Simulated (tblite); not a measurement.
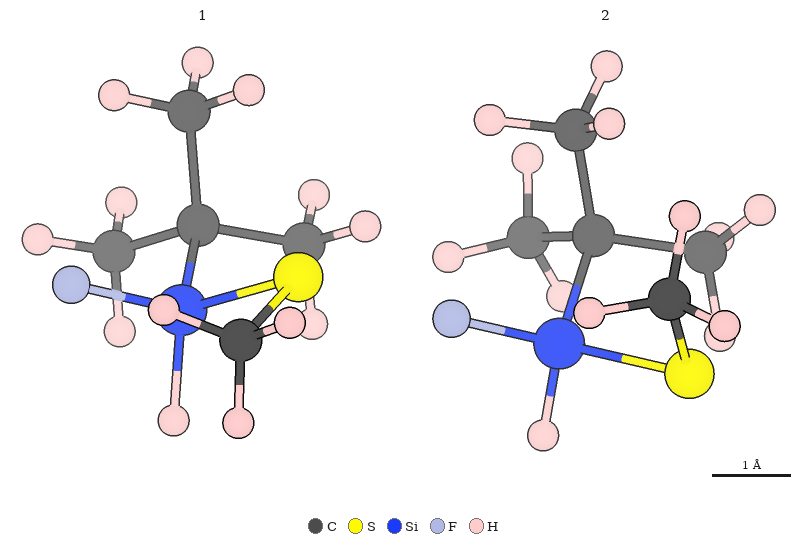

Two geometries of C5H13FSSi, drawn at one scale. One is the start of a relaxation, the other its converged end. A ball-and-stick model, seen from a free direction.

All numbers below come from GFN2-xTB geometry optimisation, gas phase in tblite. 

Which of the two is the end point?

Answer. Structure 1 is the relaxed one. The atom that moves furthest after the best rigid fit is an H atom (2.06 Å). By element the largest moves are H 2.06 Å, S 1.33 Å, C 0.71 Å, Si 0.60 Å, F 0.54 Å. Among the contacts that change: F–Si 1.668 → 1.621 Å, C–H 1.127 → 1.090 Å, C–Si 1.870 → 1.903 Å, C–H 1.108 → 1.084 Å. Bond angles that change, for instance: C–Si–H 106.7° → 116.2°, C–S–Si 106.8° → 99.0°, F–Si–H 109.3° → 102.2°. Groups turn about S–Si by about 80°, C–C by about 35°, C–C by about 20°. Over 288 geometry steps the energy falls by 69.6 kJ/mol. Cost: 4.4 s on 1 thread of Arm Neoverse N1, with other jobs on the host.
